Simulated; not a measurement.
# MgS (F-43m):H_i (+1), local modes and isotope shifts

Aim: the vibrational modes that H_i brings to MgS (F-43m) at charge +1. Model: a cell of 54 host atoms with 1 H put in, relaxed beforehand.

Calculated with an electronic-structure code; plane-wave PAW DFT, r2SCAN; finite-displacement force constants among the atoms nearest to a defect, the others at rest.

**1. The structure**

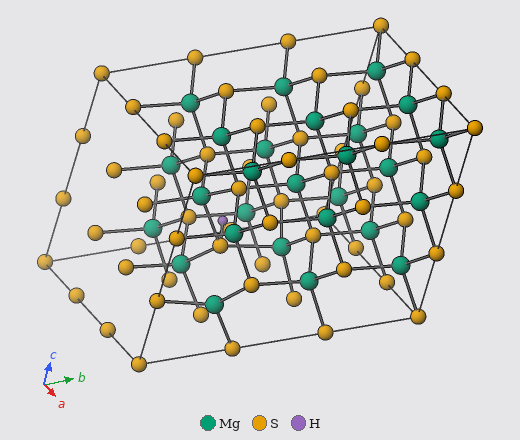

Start, viewed slightly off an axis; magnesium teal, sulfur orange, hydrogen purple. Bonds to atoms that aren't drawn are left out. Some periodic images of atoms are drawn too.

The cell holds 55 atoms: 27 Mg, 27 S and 1 H. Cell: a = 12.011 Å, b = 12.011 Å, c = 12.011 Å, α = 60.0°, β = 60.0°, γ = 60.0°. It derives from MgS (space group F-43m). Nearest the centre at fractional (0.250, 0.250, 0.917): H55 at 2.27 Å, Mg7 at 2.47 Å, Mg25 at 2.50 Å, Mg19 at 2.52 Å, Mg29 at 2.52 Å, S24 at 2.63 Å, S2 at 2.81 Å, S12 at 2.82 Å. The cell carries charge +1.

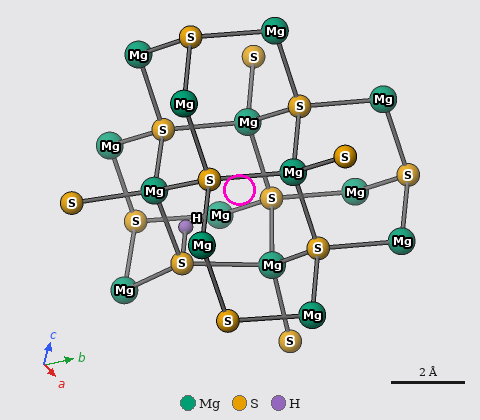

The atoms within 5 Å of the centre. A ring marks the centre wherever it is empty.

The cell's shortest repeat is 12.0 Å.

**2. Vibrational modes, charge +1**

Displacing only the atoms next to the defect is far cheaper than the whole cell and serves for modes that stay there; each atom costs up to six self-consistent solves.

The 5 atoms nearest to the defect's light atom are displaced in turn, the others stay at rest.

phon.qp1/input.yaml reads:

```yaml
crystal:
  lattice:
    - [0.0, 8.4929299, 8.4929299]
    - [8.4929299, 0.0, 8.4929299]
    - [8.4929299, 8.4929299, 0.0]
  atoms:
    - { symbol: Mg, position: [-0.00140452113, 0.00023895188, 0.0035209341] }
    - { symbol: S, position: [0.08252968234, 0.08617295369, 0.08467718153] }
    - { symbol: Mg, position: [0.00056240458, 0.00262278053, 0.33363301998] }
    - { symbol: S, position: [0.08136227869, 0.08558565293, 0.41946812149] }
    - { symbol: Mg, position: [0.00059584672, 0.00262365242, 0.66905978077] }
    - { symbol: S, position: [0.08258722326, 0.08612148941, 0.75250722112] }
    - { symbol: Mg, position: [-0.00135988179, 0.33720393423, 0.00357018638] }
    - { symbol: S, position: [0.08321752448, 0.4190612813, 0.08548523747] }
    - { symbol: Mg, position: [-0.00036578951, 0.33616135075, 0.33509473548] }
    - { symbol: S, position: [0.08320873802, 0.41902654671, 0.41826128239] }
    - { symbol: Mg, position: [-0.00138159224, 0.33713887087, 0.66660688122] }
    - { symbol: S, position: [0.08255420942, 0.41832147958, 0.75252728813] }
    - { symbol: Mg, position: [-0.00039085243, 0.66867467456, 0.00261059113] }
    - { symbol: S, position: [0.08318012846, 0.75188908489, 0.0854311107] }
    - { symbol: Mg, position: [-0.00040950476, 0.66864167723, 0.33504373488] }
    - { symbol: S, position: [0.08135945448, 0.75303399071, 0.41945443235] }
    - { symbol: Mg, position: [0.00050298199, 0.6672865274, 0.66904445184] }
    - { symbol: S, position: [0.08135944698, 0.75303550147, 0.75203500917] }
    - { symbol: Mg, position: [0.32953031252, -0.00579779675, 0.02163277105] }
    - { symbol: S, position: [0.41743922196, 0.08636279854, 0.08615644189] }
    - { symbol: Mg, position: [0.33166939008, 0.00219048687, 0.33598716038] }
    - { symbol: S, position: [0.41741652368, 0.08629722287, 0.41596518685] }
    - { symbol: Mg, position: [0.32959515814, -0.00582739254, 0.66056851392] }
    - { symbol: S, position: [0.38525415161, 0.09593854568, 0.76236144994] }
    - { symbol: Mg, position: [0.3321255097, 0.33669608025, 0.00311018915] }
    - { symbol: S, position: [0.416789218, 0.41880638332, 0.08521351203] }
    - { symbol: Mg, position: [0.33211085161, 0.33662219713, 0.33409401837] }
    - { symbol: S, position: [0.41743407616, 0.41973017453, 0.41600535352] }
    - { symbol: Mg, position: [0.32957821415, 0.35522190394, 0.66058535368] }
    - { symbol: S, position: [0.41747325131, 0.41972682373, 0.75277181517] }
    - { symbol: Mg, position: [0.3320813026, 0.66769001415, 0.00304824199] }
    - { symbol: S, position: [0.41740038551, 0.74962185709, 0.08613906305] }
    - { symbol: Mg, position: [0.3316708269, 0.66955100983, 0.33596810342] }
    - { symbol: S, position: [0.41512231527, 0.75259893565, 0.41906580152] }
    - { symbol: Mg, position: [0.33166879171, 0.66954948153, 0.6686600227] }
    - { symbol: S, position: [0.4174094294, 0.74957874724, 0.75272094802] }
    - { symbol: Mg, position: [0.66694813503, 0.00043530228, 0.00510252642] }
    - { symbol: S, position: [0.75005783928, 0.08612255239, 0.08494376785] }
    - { symbol: Mg, position: [0.66691865558, 0.0003885952, 0.33358490555] }
    - { symbol: S, position: [0.74865966997, 0.08743868999, 0.41607806867] }
    - { symbol: Mg, position: [0.71032105473, -0.01228785739, 0.65402161854] }
    - { symbol: S, position: [0.74869991468, 0.08745882333, 0.75383123937] }
    - { symbol: Mg, position: [0.66604060728, 0.33580244411, 0.00213122132] }
    - { symbol: S, position: [0.75008726673, 0.4186328946, 0.08494647041] }
    - { symbol: Mg, position: [0.6669502062, 0.33872578885, 0.33360636759] }
    - { symbol: S, position: [0.74987369441, 0.41942067988, 0.41838295178] }
    - { symbol: Mg, position: [0.66698417982, 0.33873241354, 0.66678455565] }
    - { symbol: S, position: [0.7500777253, 0.41861920332, 0.75244637326] }
    - { symbol: Mg, position: [0.66691149726, 0.66729856736, 0.00508740353] }
    - { symbol: S, position: [0.74984617714, 0.7520297938, 0.0858140211] }
    - { symbol: Mg, position: [0.66547168949, 0.66922506988, 0.33562326346] }
    - { symbol: S, position: [0.74982876729, 0.75198366106, 0.41831708933] }
    - { symbol: Mg, position: [0.66691013189, 0.6672686202, 0.66671688413] }
    - { symbol: S, position: [0.74859832188, 0.74977902868, 0.75380236289] }
    - { symbol: H, position: [0.2475284555, 0.14185624094, 0.8082393167] }
  host:
    repeats: [3, 3, 3]
    atoms:
      - { symbol: Mg, position: [0.0, 0.0, 0.0] }
      - { symbol: S, position: [0.25, 0.25, 0.25] }
total_charge: 1
basis:
  ecutwfc: 500
  xc_grid: 2
hamiltonian:
  xc: r2scan
kpoints:
  mp_grid: { grid: [1, 1, 1] }
scf:
  occupations: { method: fermi_dirac, width: 0.01 }
  max_iter: 60
output: {}
checkpoint:
  read: "../qp1.relax_smeared.run"
  write: "../phon.qp1.run"
  compress: false
  write_wavefunctions: false
  write_every: 100000
phonons:
  supercell: [1, 1, 1]
  displaced_sites: [18, 22, 23, 28, 54]
```

Launch:

```sh
$ dft run input.yaml --threads 4 --pin off --max-ram 7536MiB --backend cpu --events-out ev --progress --plain --runs-dir out
```

Numbers of over 12 decimals in the logs are rounded to 6 here.

The program printed:

```text
[... repeated set-up lines and file paths are left out, and long positions are rounded to six places ...]
Warning: basis.xc_grid 2: finite-displacement phonons take 5 at the least, and a number is run as typed, so the frequencies can be off [figures from the program's tests cut]
Engine: dft, x86_64-unknown-linux-gnu
Pseudopotentials: kind: paw
Pseudopotential: Mg, paw, valence charge 10, recommended cutoff 500 eV (meta_gga), Mg.paw
Pseudopotential: S, paw, valence charge 6, recommended cutoff 500 eV (meta_gga), S.paw
Pseudopotential: H, paw, valence charge 1, recommended cutoff 500 eV (meta_gga), H.paw
Functional definition: r2SCAN
  parameter k0 = 0.174
  parameter k1 = 0.065
  parameter a1 = 4.9479
  exchange = r2scan_x(k0 = k0, k1 = k1, a1 = a1)
  correlation = r2scan_c
Crystal: 55 atoms, lattice volume = 1225.188 Å³
Basis set: ecut = 500 eV, 30923 PW (Γ), exchange–correlation on 180×180×180 points (8 copies of the dense FFT grid, shifted against one another)
Bands: 271, of which v1, the nominal top of the filled ones, is band 216 counted from 1 (215 counted from 0)
Symmetry: 1 space group operations
k-points: 1
Non-local potential: Mg, projectors of the file, l = 0: 3, l = 1: 2, l = 2: 1
Non-local potential: S, projectors of the file, l = 0: 2, l = 1: 2, l = 2: 2
Non-local potential: H, projectors of the file, l = 0: 2, l = 1: 1
PAW form: soft (Blöchl's): semilocal exchange-correlation on the pseudo side does not see the compensation charge
PAW frozen core: Mg, regenerated for the run's functional (the file was generated under x = pbe(κ = 0.804, μ = 0.219515), c = pbe(β = 0.066725))
PAW frozen core: S, regenerated for the run's functional (the file was generated under x = pbe(κ = 0.804, μ = 0.219515), c = pbe(β = 0.066725))
PAW one-centre angular grid: Mg, 302 points (default); XC on 224 Gauss nodes
PAW one-centre angular grid: S, 302 points (default); XC on 160 Gauss nodes
PAW one-centre angular grid: H, 302 points (default); XC on 160 Gauss nodes
Initial density: read from a saved state, or passed on in memory by an earlier SCF of this step, an earlier step, the calling program or the single point that the run made first
Initial wavefunctions: those read from a saved state, or passed on in memory by an earlier step or the calling program
Functional: x = r2scan, c = r2scan; τ floored in thin density (d = 2e-4 eV/Å³)
iter 1 solved again at ethr=2.67e-12 eV; its pass at ethr=3.10e-3 eV (dr2=1.15e-8 eV) is discarded
SCF iter   1: F=—  HF=-76576.290967 eV  |F-HF|=—  |Δ(HF+E_count)|=         —  Δρ=8.46e-7  dr2=1.14e-8  dr2_τ=2.11e-10  ethr=2.67e-12  ⟨swp⟩=1.0  Hψ=753  notcnv=0
preconditioner: auto → Resta (q_TF=auto, 2.293 Å⁻¹)  ε∞=3.2  [insulator: Δε(μ)=3.983 eV  Ē_g=10.526 eV  σ=0.010 eV  W_gap=1.00  n_scr=258 (ndim 8)  ℏωp=15.6 eV  f_vac=0.030  D(μ)=0.00/eV (n_scr^D=0)  ε∞_Penn≈3.2]
SCF iter   2: F=—  HF=-76576.290967 eV  |F-HF|=—  |Δ(HF+E_count)|=   4.03e-9  Δρ=5.47e-7  dr2=5.23e-9  dr2_τ=1.16e-10  ethr=2.65e-12  ⟨swp⟩=2.0  Hψ=337  notcnv=0
SCF iter   3: F=—  HF=-76576.290967 eV  |F-HF|=—  |Δ(HF+E_count)|=   2.71e-9  Δρ=1.17e-7  dr2=1.06e-10  dr2_τ=1.77e-10  ethr=1.21e-12  ⟨swp⟩=2.0  Hψ=460  notcnv=0
SCF iter   4: F=-76576.290967 eV  HF=-76576.290967 eV  |F-HF|=4.37e-11  |Δ(HF+E_count)|=   1.22e-9  Δρ=4.74e-8  dr2=1.66e-11  dr2_τ=8.34e-12  ethr=1.00e-12  ⟨swp⟩=4.0  Hψ=799  notcnv=0
SCF 1 converged in 4 iterations: F = -76576.290967 eV  dr2 = 1.66e-11
[...]
SCF 2 converged in 2 iterations: F = -76576.290967 eV  dr2 = 5.39e-12
[...]
SCF 3 converged in 7 iterations: F = -76576.290952 eV  dr2 = 4.17e-13
[...]
SCF 4 converged in 3 iterations: F = -76576.290930 eV  dr2 = 2.17e-12
[...]
SCF 5 converged in 7 iterations: F = -76576.290931 eV  dr2 = 4.49e-13
[...]
SCF 6 converged in 3 iterations: F = -76576.290951 eV  dr2 = 2.12e-12
[...]
SCF 7 converged in 7 iterations: F = -76576.290932 eV  dr2 = 4.49e-13
[...]
SCF 8 converged in 3 iterations: F = -76576.290950 eV  dr2 = 2.01e-12
[...]
SCF 9 converged in 7 iterations: F = -76576.290947 eV  dr2 = 6.93e-13
[...]
SCF 10 converged in 4 iterations: F = -76576.290943 eV  dr2 = 1.57e-12
[...]
SCF 11 converged in 7 iterations: F = -76576.290943 eV  dr2 = 7.73e-13
[...]
SCF 12 converged in 4 iterations: F = -76576.290943 eV  dr2 = 1.68e-12
[...]
SCF 13 converged in 7 iterations: F = -76576.290944 eV  dr2 = 7.19e-13
[...]
SCF 14 converged in 4 iterations: F = -76576.290946 eV  dr2 = 1.59e-12
[...]
SCF 28 converged in 3 iterations: F = -76576.290930 eV  dr2 = 3.40e-12
[...]
SCF 29 converged in 7 iterations: F = -76576.290932 eV  dr2 = 1.37e-12
[...]
SCF 30 converged in 3 iterations: F = -76576.290930 eV  dr2 = 3.45e-12
[...]
SCF 31 converged in 7 iterations: F = -76576.290934 eV  dr2 = 1.22e-12
[...]
SCF 32 converged in 3 iterations: F = -76576.290928 eV  dr2 = 3.22e-12
SCF converged after 2 iterations
Free energy (F): -76576.290967 eV
Harris-Foulkes:  -76576.290967 eV  (|F-HF|=0.00e0)
Internal energy: -76576.290967 eV  (E = F + TS)
E sigma→0 (E₀):  -76576.290967 eV
Fermi energy:    4.918904 eV
--- Per-component energies (eV) ---
  E_band       = -10454.317121
  E_kinetic    = 4971.799769
  E_local      = -50981.269551  (includes V_loc(G=0)·N_el)
  E_nonlocal   = 3339.721589
  E_hartree    = 18497.470204
  E_xc         = -3243.918258
  E_vxc        = -3662.029188  (∫ρ·V_xc dr)
  E_paw        = -24458.474900  (= ΣΔE_a)
  E_vpaw       = -1309.988477  (= ΣTr[D̂ρ^β])
  E_aug_tail   = -0.000414  (compensation charges beyond the density's cutoff)
  E_vtau       = 192.509074  (kinetic-family band-sum trace: ∫τ·v_τ [+ j·A + Jᵃ·Aᵃ] dr)
  E_ewald      = -24697.948083
  E_core_change = -3.671322  (= ΣΔE_core)
  E_smearing   = -0.000000  (= −TS)
  E_closure    = -0.000000  (closes the sum)
  E_deformation_potential = 10.499257  (in the stress; not in F)
  Σ components = -76576.290967   (vs F -76576.290967, Δ=0.00e0)
--- Forces (eV/Å), atoms counted from 1 ---
  atom   1  Mg     0.00116381    -0.00031480    -0.00037386
  atom   2  S     -0.00005425    -0.00059257     0.00038536
  [... 4 atoms left out ...]
  atom   7  Mg     0.00001413    -0.00073718    -0.00065492
  [... 4 atoms left out ...]
  atom  12  S      0.00001732     0.00090257    -0.00141280
  [... 6 atoms left out ...]
  atom  19  Mg     0.00069753     0.00000726    -0.00045725
  atom  20  S      0.00101255     0.00007660    -0.00171483
  [... 3 atoms left out ...]
  atom  24  S      0.00030984     0.00038513     0.00113832
  atom  25  Mg    -0.00024302    -0.00040668    -0.00099596
  [... 3 atoms left out ...]
  atom  29  Mg     0.00147760    -0.00135383    -0.00085266
  atom  30  S      0.00139524    -0.00090060    -0.00033551
  [... 24 atoms left out ...]
  atom  55  H      0.00450340    -0.00405088    -0.00373792
  max |Σ_I F_I| component: 4.19e-2 eV/Å
--- Band table (eV) ---
  k-point 0: bands = ["-74.2959", "-73.8746", "-73.8743", "-73.8743", [... 263 left out ...] "11.3621", "11.3922", "11.3923", "11.4003"]
--- Phonons: 30 displaced members + reference (amplitude 0.0025 Å, Σ member SCF iterations 159) ---
  symmetry images taken by strict's conditions (phonons.symmetry_images: auto; settled by no image being taken that strict refuses)
  force constants formed among 5 of 55 sites (Mg 18, Mg 22, S 23, Mg 28, H 54); the other 50 at rest. The modes move the named sites alone.
  the frequencies, the zero-point energy and the sums are of the block with the acoustic sum rule laid on its rows. Row sums over every site: 5.7e-2 eV/Å² at the most
  transpose residual: 7.4e-5 eV/Å²
  largest component of a force at the reference: 4.5e-3 eV/Å on a named site, 2.4e-3 eV/Å on a site at rest
  frequencies among the named sites at Γ of the cell (cm⁻¹): 135.34 140.08 140.14 244.76 244.95 263.09 263.20 265.50 302.94 311.48 316.19 316.42 386.21 386.37 2589.64
  unstable modes among the named sites: 0
  frequencies as built, with no sum rule (cm⁻¹): 134.32 139.39 139.43 244.90 245.34 264.13 264.27 265.49 302.47 311.85 315.73 316.03 387.34 387.64 2589.88
  zero-point energy: 0.390940 eV/cell   skipped modes (ω ≤ 0): 0
  not written: the harmonic force-constant file, the file of eigenvectors (these modes' are written with the force constants), the density of states and the dispersion, which are of every site
```

The job ended after 3.4 min (4 threads of Intel Xeon Platinum 8488C (Sapphire Rapids), shared host; peak memory 2.1 GiB).

The column dr2 measures how far the density is from self-consistency, as an energy; F and HF (Harris–Foulkes) agree once it is small.

Frequencies (cm⁻¹): 135, 140, 140, 245, 245, 263, 263, 266, 303, 311, 316, 316, 386, 386, 2590.

The highest modes, neighbours within 0.3 cm⁻¹ together, with the atoms that hold the largest share of the mass-weighted motion:

```csv
mode (cm⁻¹),modes,mostly on,share
2590,1,H55,0.97
386,2,H55,0.67
316,2,3 Mg atoms,0.98
311,1,3 Mg atoms,1.00
303,1,3 Mg atoms,1.00
266,1,3 Mg atoms,0.99
263,2,3 Mg atoms,0.75
245,2,3 Mg atoms,0.52
```

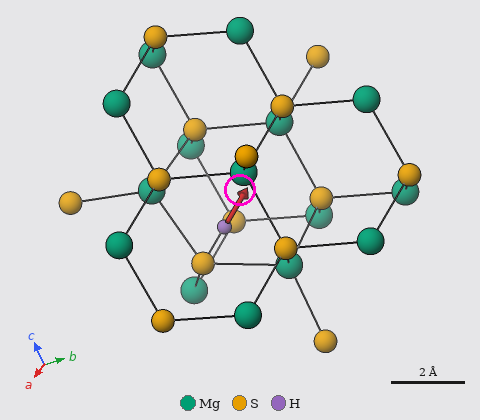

Displacements in the mode at 2590 cm⁻¹; arrows are exaggerated. A ring marks the centre wherever it is empty.

The same force constants with one atom's mass changed (harmonic; one of equivalent atoms and modes; a selection: the three modes with most weight on each atom were tried, and rows pass where the shift fits the atom's share). 0.113 u is the muon, whose zero-point motion makes the harmonic value poor.

```csv
atom,mass (u),new mass (u),mode (cm⁻¹),with the new mass (cm⁻¹),old over new
H55,1.008,0.113,2590,7621,0.340
H55,1.008,2.014,2590,1859,1.393
H55,1.008,2.014,386,329,1.173
H55,1.008,3.016,2590,1540,1.681
Mg23,24.305,25.983,316,312,1.015
S24,32.060,33.968,140,138,1.017
S24,32.060,33.968,135,132,1.028
```

**3. Outcome**

| Item | Value |
| --- | --- |
| atoms displaced | 5 |
| highest modes | 2590, 386 (2 modes), 316 (2 modes), 311 cm⁻¹ |
| highest mode lies on | H55, share 0.97 |

What this shows: The highest mode among the displaced atoms lies at 2590 cm⁻¹, with a share of 0.97 on H55. More than 3 % above the host's highest zone-centre mode (420 cm⁻¹, from a linear-response run of the host's unit cell, which may be at another functional or a lower cutoff, so it is good to some per cent) lie 2590 cm⁻¹ (H55). A mode above the host's spectrum can't spread into the crystal, and holding atoms can only lower the highest mode, so that one is local unless the host has higher modes off the zone centre. In the relaxed cell the nearest neighbours of H55 are S24 at 1.35 Å, Mg23 at 2.63 Å and Mg19 at 2.63 Å. Deuterium moves the 2590 cm⁻¹ mode to 1859 cm⁻¹, a ratio of 1.393 against √2 = 1.414 for a hydrogen on a fixed wall. These values are harmonic: anharmonicity lowers a free stretch of hydrogen by some per cent, and for hydrogen in a short hydrogen bond or a bridge it is much larger. Limits: harmonic modes at zero temperature, the far atoms held, one cell of 55 atoms sampled at the zone centre, and r2SCAN's own bond lengths, which move frequencies by a few per cent. The run warns that the grid of the exchange–correlation energy is coarse for finite displacements.

[Logs are printed without paths, hosts, clocks, repeated set-up lines and the standing remarks that a program may print on its own settings, such as how far it seeks lower states.]

[Hosts, paths, dates, database ids (printed as entryN), source tags and the programs' standing remarks are cut or masked in the printed files.]

[For some hosts the program warned that the k-mesh of the response run may be too coarse for force constants and the static dielectric constant; such warnings are not shown here.]
